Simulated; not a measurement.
## Electronic structure of C2H5BO2 (SMILES CBOC=O) in real space

Input file:

```
crystal:
  periodic: [false, false, false]
  atoms:
    - {symbol: C, position_ang: [-1.391296, -0.922216, 0.304238]}
    - {symbol: B, position_ang: [-0.265517, 0.144594, 0.314513]}
    - {symbol: O, position_ang: [0.678713, 0.110587, -0.694269]}
    - {symbol: C, position_ang: [1.803830, 0.863181, -0.672550]}
    - {symbol: O, position_ang: [2.351166, 1.256290, 0.306003]}
    - {symbol: H, position_ang: [-1.355968, -1.489163, 1.242483]}
    - {symbol: H, position_ang: [-1.336124, -1.622451, -0.530334]}
    - {symbol: H, position_ang: [-2.373708, -0.437547, 0.302960]}
    - {symbol: H, position_ang: [-0.189373, 1.016183, 1.128917]}
    - {symbol: H, position_ang: [2.161378, 1.029244, -1.698964]}
basis:
  gaussian: {orbitals: def2-TZVPP}
hamiltonian: {xc: pbe0, dispersion: d4}
output: {orbitals: {seedname: orbitals}}
```

Run with:

```sh
dft run in.yaml --threads 2 --pin off --events-out ev --progress --plain --max-ram 4352MiB
```

Geometry: PBE0-D4/def2-TZVP.

Level of theory: RKS PBE0-D4/def2-TZVPP.

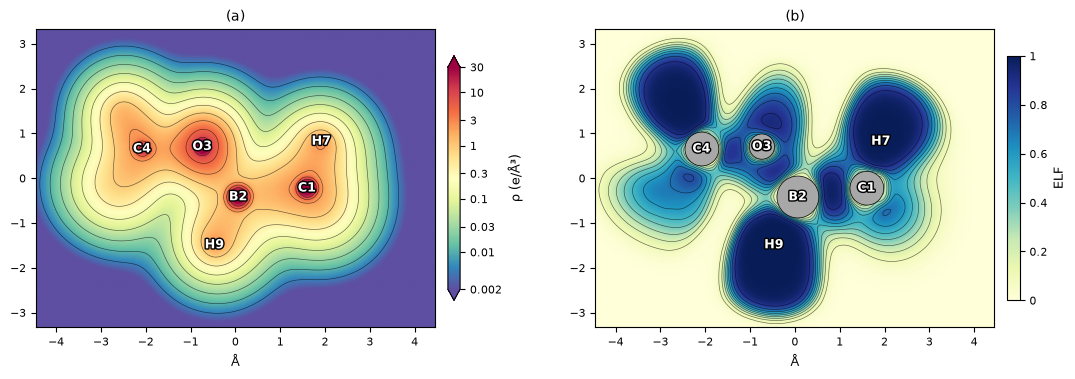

Figure 1. (a) electron density; (b) electron localisation function on the plane of atoms C1, B2 and O3. Grey discs cover the atomic cores in the ELF map.

**Describe what can be read from this map.**

- Atoms in the plane: C, B, O and H.
- B–O (1.38 Å): ρ is about 2 e/Å³ halfway; the ELF peaks at about 0.90 between the atoms; a shared but strongly polarised pair.
- C–B (1.55 Å): the density is about 1.5 e/Å³ at the midpoint; the ELF peaks at about 1 between the atoms (localised, covalent bonding).
- C–H (1.09 Å): the density is about 2 e/Å³ at the midpoint; the ELF climbs to about 1 towards the hydrogen, as it does in any bond to H (an ordinary covalent bond to hydrogen).
- C–O (1.35 Å): ρ is about 2.4 e/Å³ halfway, with its minimum of 2 e/Å³ about 0.5 Å from C; the ELF peaks at about 0.85 between the atoms, as expected for a shared but strongly polarised pair.
- B–H (1.20 Å): ρ is about 1.3 e/Å³ halfway; the ELF climbs to about 1 towards the hydrogen (an ordinary covalent bond to hydrogen).
- The ELF also peaks beside O3, away from the bonds: lone-pair regions.

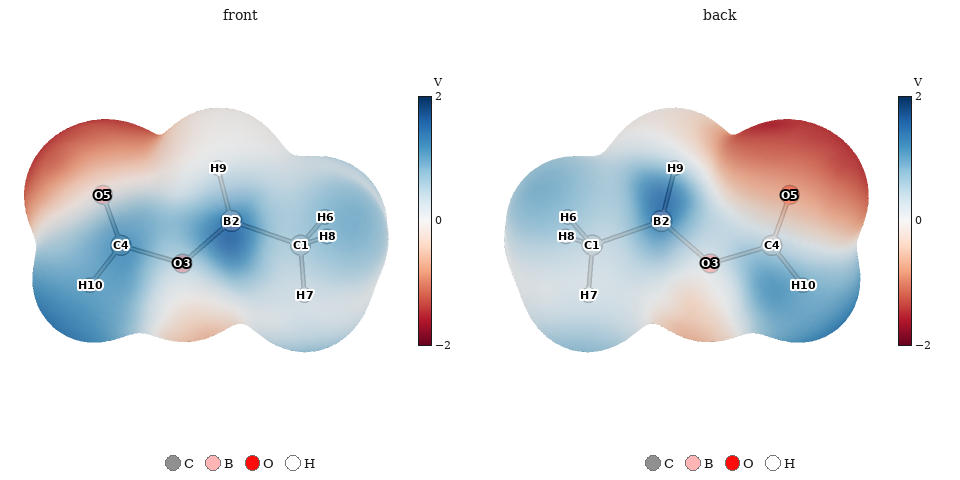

Figure 2. The electrostatic potential painted on the density surface at 0.002 e/bohr³, seen from the front and from behind; red is negative and blue positive.

**Which sites attract a positive test charge, and which a negative one?**

A positive charge is drawn to the negative regions and a negative charge to the positive ones. The most negative region (about −1.5 V) lies over O5, the most positive (about +1.5 V) over B2. O5 is a likely acceptor of a hydrogen bond.

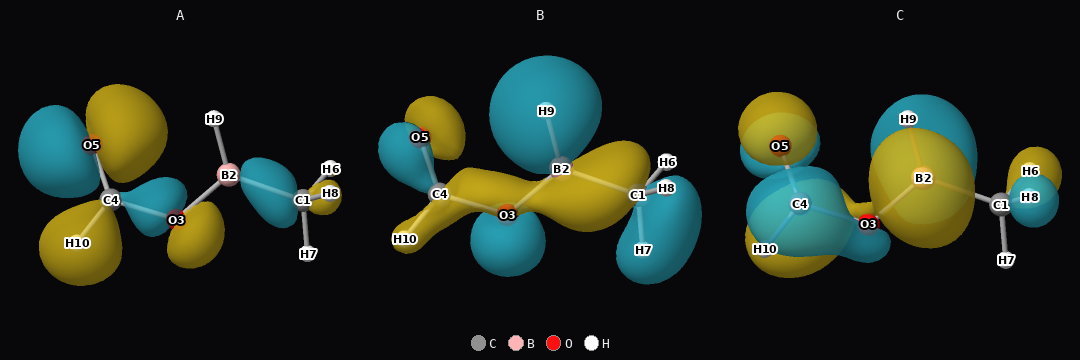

Figure 3. Three frontier orbitals at ±0.1 Å⁻³ᐟ² (yellow and cyan are the two phases), in no order.

**Order the three orbitals by energy and name them.**

B is the HOMO−1 (−9.17 eV). It lies mainly on B2 (about 25 %), H9 (about 25 %), C1 (about 20 %), O3 (about 15 %) and O5 (about 5 %). A is the HOMO (−8.57 eV). It lies mainly on O5 (about 65 %), C4 (about 10 %), O3 (about 10 %) and H10 (about 5 %). C is the LUMO (−1.08 eV). Its weight (Hirshfeld) is mainly on B2 (about 35 %), C4 (about 25 %), O5 (about 15 %) and O3 (about 5 %).

**What is the HOMO–LUMO gap?**

7.49 eV between the orbital energies.

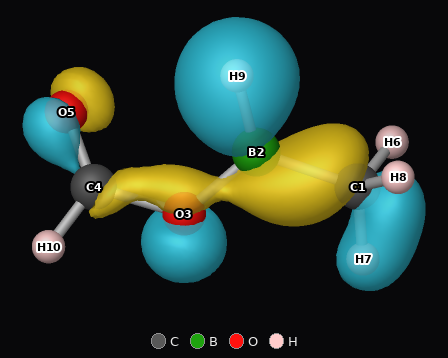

Figure 4. The HOMO−1 at ±0.15 Å⁻³ᐟ² (yellow and cyan are the two phases), seen across its widest extent.

**Describe this orbital and give its energy.**

By Hirshfeld shares it lies mainly on B2 (about 25 %), H9 (about 25 %), C1 (about 20 %), O3 (about 15 %) and O5 (about 5 %). Its energy is −9.17 eV.

The PBE0-D4/def2-TZVPP single point behind this (10 atoms in its input) took 2.3 s (wall time) on 2 threads of Intel Xeon Platinum 8488C. The host was shared, and the program was a development build.
